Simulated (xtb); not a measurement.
# Property calculation of BSiH₄SOF (charge +1)

BSiH₄SOF, charge +1, multiplicity 2, computed with GFN2-xTB (xtb 6.7.1).

The geometry is that of the parent species in another charge or spin state.

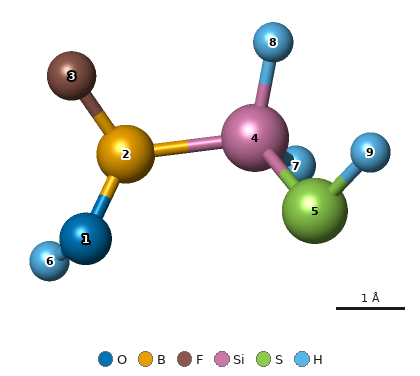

*The input geometry (ball-and-stick view, seen at a tilt; atoms are numbered from 1 in the order of the input).*

Bond lengths as drawn: B–F 1.46 Å, B–O 1.46 Å, B–Si 1.94 Å, H–O 0.98 Å, H–S 1.42 Å, H–Si 1.48 Å and S–Si 2.15 Å.

Input file
```python
from pathlib import Path
import subprocess as sp
from rdkit import Chem
from rdkit.Chem import AllChem

smiles = "OB(F)[SiH2]S"
mol = Chem.AddHs(Chem.MolFromSmiles(smiles))
params = AllChem.ETKDGv3()
params.randomSeed = 945
AllChem.EmbedMolecule(mol, params)
Path("mol.xyz").write_text(Chem.MolToXYZBlock(mol))

cmd = ["xtb", "mol.xyz", "--molden", "--lmo", "--gfn", "2", "-c", "1", "--uhf", "1", "--iterations", "500", "-I", "input.inp"]
with open("xtb.out", "w") as log:
    sp.run(cmd, stdout=log, stderr=sp.DEVNULL)
print(open("xtb.out").read())
```

File input.inp
```
$scc
   broydamp=0.6
$end
```

File mol.xyz
```
9

O     -1.771647   -1.128562   -0.358785
B     -1.214409    0.085615    0.238008
F     -1.696190    0.346130    1.586787
Si     0.598608    0.653557   -0.166105
S      1.872594   -1.046194   -0.477747
H     -2.583413   -0.865024   -0.842749
H      0.640463    1.541509   -1.352300
H      1.134544    1.335746    1.031055
H      3.019450   -0.922777    0.341835
```

Hardware: 1 thread of Intel Xeon (Granite Rapids), 16 GiB of memory available, shared host.

Launch command:
```bash
python run_xtb.py
```

Output
```
* xtb version 6.7.1
   ID    Z sym.   atoms
    1    8 O      1
    2    5 B      2
    3    9 F      3
    4   14 Si     4
    5   16 S      5
    6    1 H      6-9

           -------------------------------------------------
          |                Calculation Setup                |
           -------------------------------------------------

          program call               : xtb mol.xyz --molden --lmo --gfn 2 -c 1 --uhf 1 --iterations 500 -I input.inp
          coordinate file            : mol.xyz
          omp threads                :                     1

           -------------------------------------------------
          |                 G F N 2 - x T B                 |
           -------------------------------------------------

      * Hamiltonian:
        H0-scaling (s, p, d)           1.850000    2.230000    2.230000
        zeta-weighting                 0.500000
      * Dispersion:
        s8                             2.700000
        a1                             0.520000
        a2                             5.000000
        s9                             5.000000
      * Repulsion:
        kExp                           1.500000    1.000000
        rExp                           1.000000
      * Coulomb:
        alpha                          2.000000
        third order                    shell-resolved
        anisotropic                    true
        a3                             3.000000
        a5                             4.000000
        cn-shift                       1.200000
        cn-exp                         4.000000
        max-rad                        5.000000

          ...................................................
          :                      SETUP                      :
          :.................................................:
          :  # basis functions                  36          :
          :  # atomic orbitals                  34          :
          :  # shells                           16          :
          :  # electrons                        29          :
          :  max. iterations                   500          :
          :  Hamiltonian                  GFN2-xTB          :
          :  restarted?                      false          :
          :  GBSA solvation                  false          :
          :  PC potential                    false          :
          :  electronic temp.          300.0000000     K    :
          :  accuracy                    1.0000000          :
          :  -> integral cutoff          0.2500000E+02      :
          :  -> integral neglect         0.1000000E-07      :
          :  -> SCF convergence          0.1000000E-05 Eh   :
          :  -> wf. convergence          0.1000000E-03 e    :
          :  Broyden damping             0.6000000          :
          :  net charge                          1          :
          :  unpaired electrons                  1          :
          ...................................................

 iter      E             dE          RMSdq      gap      omega  full diag
   1    -16.4502405 -0.164502E+02  0.898E+00    2.98       0.0  T
   2    -15.4723070  0.977934E+00  0.126E+01    0.69       1.0  T
   3    -16.5661974 -0.109389E+01  0.462E+00    3.17       1.0  T
   4    -16.5993575 -0.331602E-01  0.352E+00    3.05       1.0  T
   5    -16.6513401 -0.519826E-01  0.171E+00    3.07       1.0  T
   6    -16.6714247 -0.200846E-01  0.103E+00    2.71       1.0  T
   7    -16.6714373 -0.125828E-04  0.654E-01    2.74       1.0  T
   8    -16.6728148 -0.137751E-02  0.442E-01    2.70       1.0  T
   9    -16.6733721 -0.557311E-03  0.235E-01    2.65       1.0  T
  10    -16.6735166 -0.144525E-03  0.613E-02    2.66       1.0  T
  11    -16.6735183 -0.165618E-05  0.474E-02    2.66       1.0  T
  12    -16.6735218 -0.356990E-05  0.170E-02    2.66       2.0  T
  13    -16.6735224 -0.590416E-06  0.225E-03    2.66      14.8  T
  14    -16.6735224 -0.112796E-07  0.396E-04    2.66      84.1  T
  15    -16.6735224 -0.487848E-09  0.135E-04    2.66     246.3  T

   *** convergence criteria satisfied after 15 iterations ***

         #    Occupation            Energy/Eh            Energy/eV
      -------------------------------------------------------------
         1        2.0000           -0.9928489             -27.0168
       ...           ...                  ...                  ...
         9        2.0000           -0.6901153             -18.7790
        10        2.0000           -0.6896072             -18.7652
        11        2.0000           -0.6634235             -18.0527
        12        2.0000           -0.6500218             -17.6880
        13        2.0000           -0.6274270             -17.0732
        14        1.9999           -0.6168145             -16.7844
        15        1.0001           -0.5983220             -16.2812 (HOMO)
        16                         -0.5004582             -13.6182 (LUMO)
        17                         -0.4317451             -11.7484
        18                         -0.4008315             -10.9072
        19                         -0.3863886             -10.5142
        20                         -0.3541186              -9.6361
       ...                                ...                  ...
        34                          0.4661792              12.6854
      -------------------------------------------------------------
                  HL-Gap            0.0978638 Eh            2.6630 eV
             Fermi-level           -0.5784792 Eh          -15.7412 eV

 localization/xTB-IFF output generation
 averaging CT terms over            1  occ. levels
 averaging CT terms over            1  virt. levels
 dipole moment from electron density (au)
     X       Y       Z
   0.5789   0.6753  -0.8821  total (Debye):    3.184
cpu  time for init local
 initialization of trafo matrix to unity

 converged in     28 iterations, threshold :   0.97732470D-06
 lmo centers(Z=2) and atoms on file <lmocent.coord>
 LMO Fii/eV  ncent    charge center   contributions...
    1 sigma -21.97   1.90  -4.12652  -1.83861  -1.10384    1  O :  0.65    6  H :  0.33
    2 sigma -21.62   1.76  -3.01276  -1.29473  -0.36189    1  O :  0.67    2  B :  0.35
    3 pi    -21.36   1.47  -3.27540   0.85565   2.25945    3  F :  0.80    2  B :  0.21
    4 pi    -21.02   1.36  -2.75250   0.23265   2.69859    3  F :  0.84    2  B :  0.16
    5 LP    -20.89   1.01  -2.50231   1.86393   3.93706    3  F :  0.99
    6 LP    -20.76   1.01  -4.56297  -0.12964   3.60388    3  F :  0.99
    7 sigma -20.27   1.82   2.68566  -0.75953  -0.60229    5  S :  0.66    4  Si:  0.33
    8 sigma -20.12   1.94   4.78994  -1.78981   0.02078    5  S :  0.60    9  H :  0.39
    9 sigma -19.88   2.02   1.21497   2.46600  -1.99482    7  H :  0.51    4  Si:  0.48
   10 LP    -19.86   1.04  -2.18019  -2.66876  -1.72402    1  O :  0.98
   11 sigma -19.72   2.02   1.91374   2.18069   1.35039    8  H :  0.50    4  Si:  0.49
   12 sigma -19.71   2.01  -0.74158   0.72538  -0.01796    2  B :  0.52    4  Si:  0.48
   13 LP    -19.57   1.10  -3.58206  -2.72767   0.82572    1  O :  0.95
   14 LP    -19.40   1.07   4.36105  -1.47433  -3.56458    5  S :  0.97
   15 LP    -19.33   1.06   2.02548  -4.12392   0.16535    5  S :  0.97
 starting deloc pi regularization ...
 thr    2.2000000000000002      # pi deloc LMO           1
 files:
 coordprot.0/xtbscreen.xyz/xtblmoinfo/lmocent.coord
 with protonation site input, xtbdock and
 LMO center info written

 SCC (total)                   0 d,  0 h,  0 min,  0.009 sec
 SCC setup                      ...        0 min,  0.000 sec (  0.705%)
 Dispersion                     ...        0 min,  0.000 sec (  0.272%)
 classical contributions        ...        0 min,  0.000 sec (  0.130%)
 integral evaluation            ...        0 min,  0.001 sec (  9.515%)
 iterations                     ...        0 min,  0.004 sec ( 50.919%)
 molecular gradient             ...        0 min,  0.001 sec ( 17.096%)
 printout                       ...        0 min,  0.002 sec ( 21.266%)

         :::::::::::::::::::::::::::::::::::::::::::::::::::::
         ::                     SUMMARY                     ::
         :::::::::::::::::::::::::::::::::::::::::::::::::::::
         :: total energy             -16.611161455031 Eh    ::
         :: gradient norm              0.169627713463 Eh/a0 ::
         :: HOMO-LUMO gap              2.663009266964 eV    ::
         ::.................................................::
         :: SCC energy               -16.673515450008 Eh    ::
         :: -> isotropic ES            0.167856979776 Eh    ::
         :: -> anisotropic ES         -0.004092794111 Eh    ::
         :: -> anisotropic XC         -0.001639858072 Eh    ::
         :: -> dispersion             -0.004440702585 Eh    ::
         :: repulsion energy           0.062353994977 Eh    ::
         :: add. restraining           0.000000000000 Eh    ::
         :: total charge               1.000000000836 e     ::
         :::::::::::::::::::::::::::::::::::::::::::::::::::::

           -------------------------------------------------
          |                Property Printout                |
           -------------------------------------------------

    * Orbital Energies and Occupations

         #    Occupation            Energy/Eh            Energy/eV
      -------------------------------------------------------------
         1        2.0000           -0.9928489             -27.0168
       ...           ...                  ...                  ...
         3        2.0000           -0.9003616             -24.5001
         4        2.0000           -0.8867984             -24.1310
         5        2.0000           -0.7808090             -21.2469
         6        2.0000           -0.7343949             -19.9839
         7        2.0000           -0.7165001             -19.4970
         8        2.0000           -0.6987106             -19.0129
         9        2.0000           -0.6901153             -18.7790
        10        2.0000           -0.6896072             -18.7652
        11        2.0000           -0.6634235             -18.0527
        12        2.0000           -0.6500218             -17.6880
        13        2.0000           -0.6274270             -17.0732
        14        1.9999           -0.6168145             -16.7844
        15        1.0001           -0.5983220             -16.2812 (HOMO)
        16                         -0.5004582             -13.6182 (LUMO)
        17                         -0.4317451             -11.7484
        18                         -0.4008315             -10.9072
        19                         -0.3863886             -10.5142
        20                         -0.3541186              -9.6361
        21                         -0.3057601              -8.3202
        22                         -0.2816548              -7.6642
        23                         -0.2554874              -6.9522
        24                         -0.2071505              -5.6369
        25                         -0.1691583              -4.6030
        26                         -0.1589656              -4.3257
       ...                                ...                  ...
        34                          0.4661792              12.6854
      -------------------------------------------------------------
                  HL-Gap            0.0978638 Eh            2.6630 eV
             Fermi-level           -0.5784792 Eh          -15.7412 eV

     #   Z          covCN         q      C6AA      α(0)
     1   8 O        1.583    -0.414    21.160     6.208
     2   5 B        2.439     0.446    18.157     7.677
     3   9 F        0.717    -0.213    11.384     3.984
     4  14 Si       3.644     0.491    97.789    18.963
     5  16 S        1.788     0.024   140.059    19.920
     6   1 H        0.803     0.373     0.537     1.151
     7   1 H        0.913     0.049     2.333     2.389
     8   1 H        0.914     0.010     2.891     2.660
     9   1 H        0.913     0.234     0.943     1.519

 Mol. C6AA /au·bohr⁶  :       1479.943003
 Mol. C8AA /au·bohr⁸  :      58994.019743
 Mol. α(0) /au        :         64.469451

Wiberg/Mayer (AO) data.
largest (>0.10) Wiberg bond orders for each atom

 ---------------------------------------------------------------------------
     #   Z sym  total        # sym  WBO       # sym  WBO       # sym  WBO
 ---------------------------------------------------------------------------
     1   8 O    2.066 --     2 B    1.174     6 H    0.816
     2   5 B    3.302 --     1 O    1.174     3 F    1.101     4 Si   0.852
     3   9 F    1.172 --     2 B    1.101
     4  14 Si   3.647 --     5 S    0.965     8 H    0.889     7 H    0.889
                             2 B    0.852
     5  16 S    2.011 --     4 Si   0.965     9 H    0.906
     6   1 H    0.862 --     1 O    0.816
     7   1 H    1.000 --     4 Si   0.889
     8   1 H    1.000 --     4 Si   0.889
     9   1 H    0.947 --     5 S    0.906
 ---------------------------------------------------------------------------

Topologies differ in total number of bonds
Writing topology from bond orders to xtbtopo.mol

MOs/occ written to file <molden.input>

molecular dipole:
                 x           y           z       tot (Debye)
 q only:        1.280       0.525      -0.884
   full:        0.579       0.675      -0.882       3.184
molecular quadrupole (traceless):
                xx          xy          yy          xz          yz          zz
 q only:       12.814      -1.909      -5.192       6.085      -1.110      -7.621
  q+dip:       13.947      -2.275      -7.051       8.661      -2.241      -6.896
   full:       14.979      -2.674      -6.878       8.585      -2.491      -8.101

           -------------------------------------------------
          | TOTAL ENERGY              -16.611161455031 Eh   |
          | GRADIENT NORM               0.169627713463 Eh/α |
          | HOMO-LUMO GAP               2.663009266964 eV   |
           -------------------------------------------------

------------------------------------------------------------------------
------------------------------------------------------------------------
 total:
 *  cpu-time:     0 d,  0 h,  0 min,  0.016 sec
 * ratio c/w:     1.000 speedup
 SCF:
 *  cpu-time:     0 d,  0 h,  0 min,  0.009 sec
 * ratio c/w:     1.000 speedup
```

File xtblmoinfo
```
9
 8       -3.3479276195       -2.1326730947       -0.6780053876 -0.4137239001E+00
 5       -2.2949004133        0.1617889022        0.4497699355  0.4455487654E+00
 9       -3.2053345553        0.6540909035        2.9985928481 -0.2134537881E+00
14        1.1312051760        1.2350437368       -0.3138929579  0.4912153337E+00
16        3.5386898026       -1.9770201332       -0.9028109869  0.2395545749E-01
 1       -4.8819430368       -1.6346584512       -1.5925648018  0.3733542618E+00
 1        1.2102996630        2.9130298286       -2.5554766383  0.4915173177E-01
 1        2.1439774363        2.5241941121        1.9484115694  0.1008523008E-01
 1        5.7059335470       -1.7437958041        0.6459745298  0.2338669088E+00
   15    1.25269634   -0.50045818   -0.59832197  -16.67352243
 1       -4.1265172958       -1.8386099339       -1.1038405895
 1       -3.0127615929       -1.2947264910       -0.3618908525
 3       -3.2753992081        0.8556526303        2.2594518661
 3       -2.7525031567        0.2326512188        2.6985900402
 2       -2.9856390953        1.0321662426        3.2918648720
 2       -3.6295955181        0.4091763794        3.1877446175
 1        2.6856632233       -0.7595347762       -0.6022874117
 1        4.7899360657       -1.7898101807        0.0207811799
 1        1.2149716616        2.4660029411       -1.9948201180
 2       -2.9830102921       -2.3002009392       -1.0048835278
 1        1.9137369394        2.1806948185        1.3503910303
 1       -0.7415840626        0.7253808975       -0.0179568045
 2       -3.4210946560       -2.3186099529       -0.2080909610
 2        3.7956762314       -1.8199298382       -1.7346152067
 2        3.0658133030       -2.6479260921       -0.5690091252
  0.086817  0.152496  0.049085  0.174371  0.445077  0.001354  0.075067  0.014211  0.001523
  0.051113  0.630241  0.081020  0.170286  0.038401  0.016702  0.006430  0.002661  0.003147
```

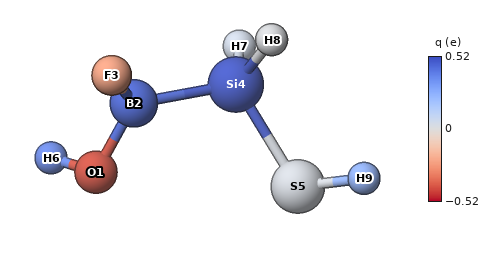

*Mulliken charges, as the colour of each atom (ball-and-stick view, seen at a tilt; atoms are numbered from 1 in the order of the input).*

By element: O −0.41, B +0.45, F −0.21, Si +0.49, S +0.02 and H +0.01 to +0.37 e.

Key numbers

| quantity | value |
| --- | --- |
| outcome | converged |
| electrons treated | 29 |
| total energy | −16.611161 hartree |
| dispersion energy | −0.004441 hartree |
| basis functions | 36 |
| peak memory | 0.079 GiB |

Notes

Settings chosen away from the usual ones: method = gfn2-xtb; task = lmo; x = {"max_iter": 500, "broyden_damping": 0.6}; partner = cation.
